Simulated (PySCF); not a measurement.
## Electronic structure of C$_{3}$H$_{9}$BF$_{2}$Si$_{2}$ (SMILES C[Si]1(B(F)F)C[SiH2]C1) in real space

Input file:

```
{"job": {"kind": "nmr", "xc": "PBE0", "basis": "pcSseg-1"}, "charge": 0, "multiplicity": 1}
C     -1.833759    -1.200307    -0.138585
Si    -0.539400     0.199659    -0.098009
B     -1.259739     2.016490    -0.394093
F     -0.499866     3.098183    -0.405106
F     -2.531101     2.312094    -0.602694
C      1.000882    -0.226526    -1.186929
Si     2.145998    -0.354417     0.346024
C      0.623937     0.051610     1.439709
H     -2.339985    -1.244349    -1.098327
H     -1.366375    -2.164358     0.033244
H     -2.594404    -1.060435     0.623695
H      1.289219     0.546752    -1.894069
H      0.907373    -1.147445    -1.755148
H      3.210453     0.649641     0.391759
H      2.703443    -1.691095     0.568153
H      0.727012     0.961886     2.024404
H      0.349314    -0.735352     2.136062
```

Command:

```sh
OMP_NUM_THREADS=1 python probes_run.py task.json out
```

Geometry: GFN2-xTB.

All numbers below come from PBE0/pcSseg-1, SCF density, gas phase, non-relativistic (PySCF).

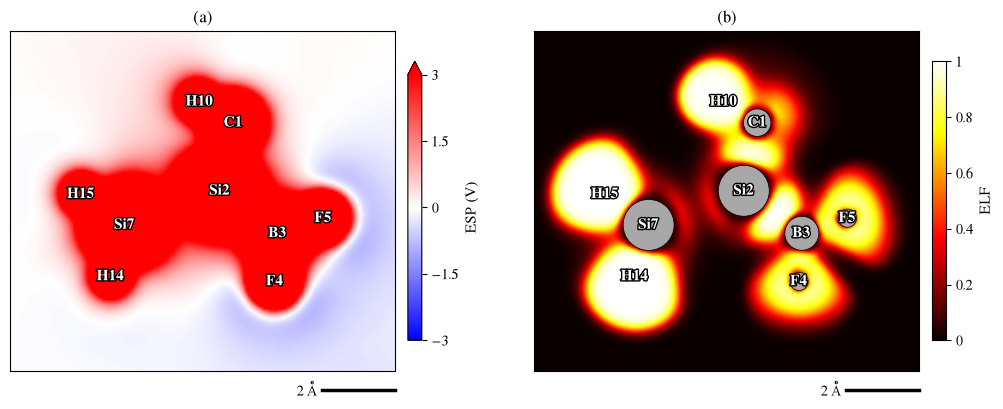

Figure 1. (a) molecular electrostatic potential; (b) electron localisation function on the plane of atoms F4, B3 and F5. Grey discs cover the atomic cores in the ELF map.

**Interpret the plot.**

- Atoms in the plane: C, Si, B, F and H.
- B–F (1.32 Å): the ELF peaks at about 0.85 between the atoms, as expected for a shared but strongly polarised pair.
- C–Si (1.91 Å): the ELF peaks at about 0.95 between the atoms; localised, covalent bonding.
- Si–B (1.98 Å): the ELF peaks at about 1 between the atoms, as expected for a covalent bond.
- C–H (1.09 Å): the ELF climbs to about 1 towards the hydrogen, as it does in any bond to H; an ordinary covalent bond to hydrogen.
- Si–H (1.46 Å): the ELF climbs to about 1 towards the hydrogen.
- The ELF also peaks beside F4 and F5, away from the bonds: lone-pair regions.
- In this plane, outside the dense part of the molecule, the potential is most negative (−0.8 V) near F5.

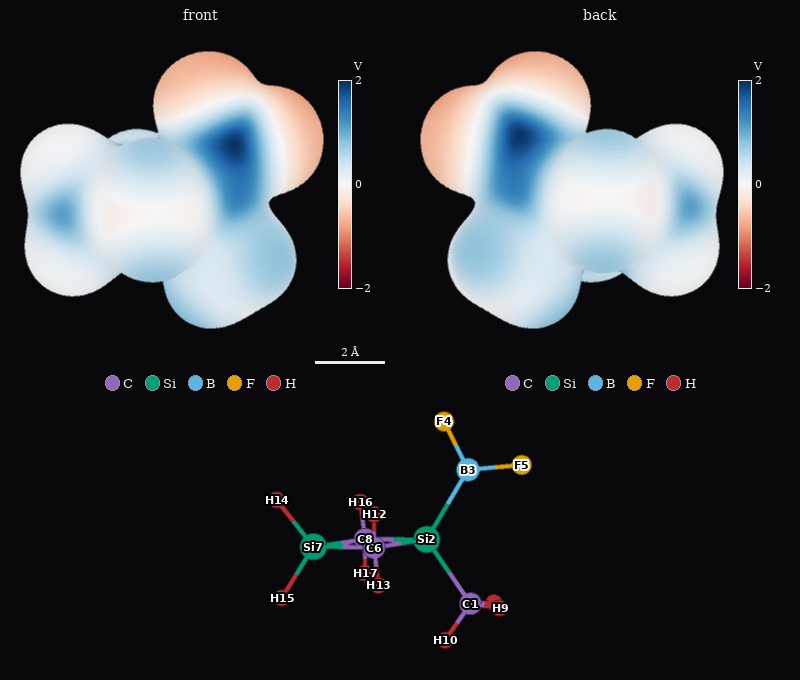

Figure 2. The molecular electrostatic potential painted on the density surface at 0.002 e/bohr³, seen from the front and from behind; the colour scale runs from red (negative) to blue (positive). The bare structure is drawn below in the same view.

**Which sites attract a positive test charge, and which a negative one?**

A positive charge is drawn to the negative regions and a negative charge to the positive ones. The most negative region (about −0.8 V, or −18 kcal/mol for a unit charge) lies over F4 and F5, the most positive (about +1.9 V, or +44 kcal/mol for a unit charge) over B3.

**How polar is the molecule by this calculation?**

Its dipole moment is 1.53 D.

The PBE0/pcSseg-1 NMR shielding run behind this (17 atoms in its input) needed 2 min (wall time) on one thread of Intel Xeon at 2.5 GHz, with a peak memory of 0.86 GiB. The host was shared with other jobs.
